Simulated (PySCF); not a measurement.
## Electronic structure of AlAt in real space

```xyz
2

Al    0.0000    0.0000   -2.3562
At    0.0000    0.0000    0.3028
```

Core potentials replace the inner electrons of At.

These are results of PBE0/def2-SVPD, non-relativistic Hamiltonian with scalar-relativistic core potentials where named, at a bond length of 2.659 Å in PySCF 2.14.0, not measurements.

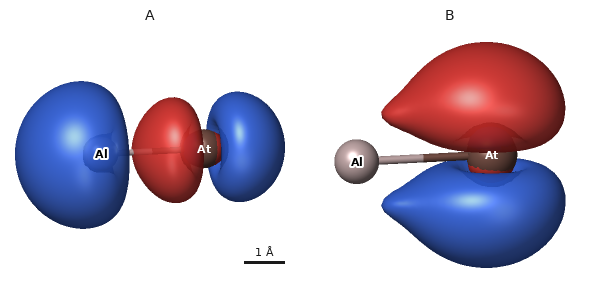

Figure 1. Two frontier orbitals, each drawn at the value that holds 80 % of its norm (blue and red are the two phases), in no order; of a degenerate pair one member is drawn.

Question: Name the orbitals and rank them from lowest to highest energy.

Answer: Orbital B: π, occupied, −7.32 eV; mainly on At (95 %).
Orbital A: σ, occupied, −6.68 eV; shared between the atoms (Al 60 %, At 40 %).

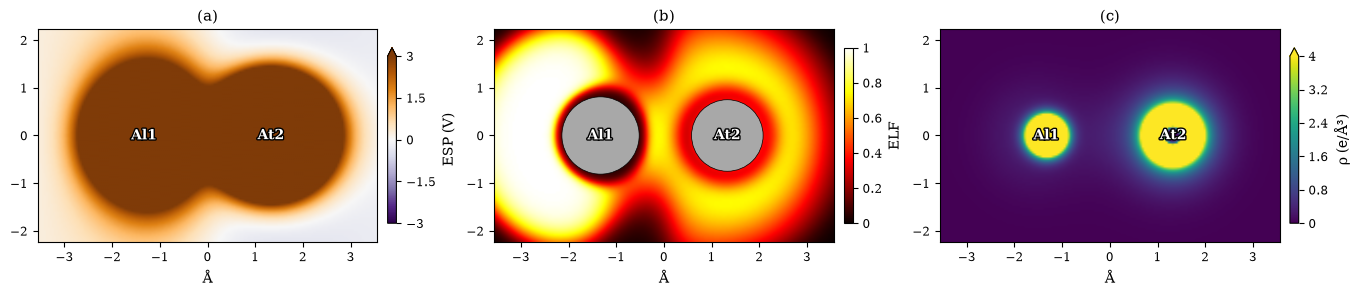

Figure 2. (a) electrostatic potential; (b) electron localisation function; (c) electron density on a plane that holds the molecular axis. Grey discs cover the atomic cores in the ELF map.

Question: Describe what can be read from this map.

Answer: Atoms in the plane: Al and At. Al–At (2.66 Å): ρ at the midpoint is about 0.45 e/Å³, with its minimum of 0.31 e/Å³ about 0.9 Å from Al; the ELF peaks at about 0.75 in the valence shell of At, 1.4 Å from its nucleus, and is about 0.70 at the midpoint. The ELF also peaks beside Al1, away from the bonds: lone-pair regions. Outside the dense part of the molecule the potential is most negative (−0.3 V) near At2.

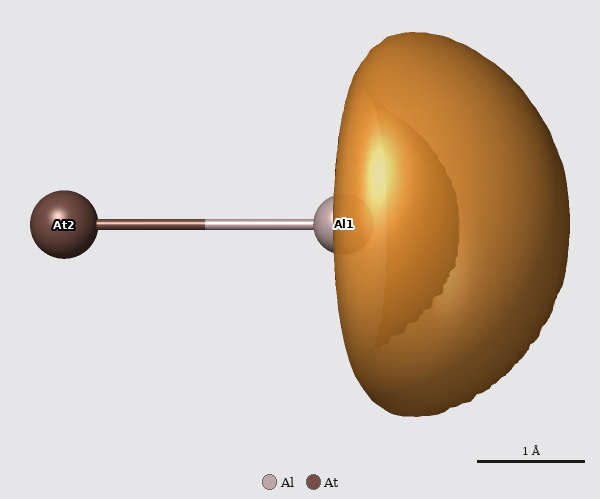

Figure 3. Isosurface of the ELF at 0.9 (orange), seen from one side. Only the valence region is drawn (cores and ρ < 0.01 e/Å³ removed).

Question: What do the ELF domains correspond to?

Answer: The ELF exceeds this value in one lobe on Al, pointing away from the bonds (lone pairs).
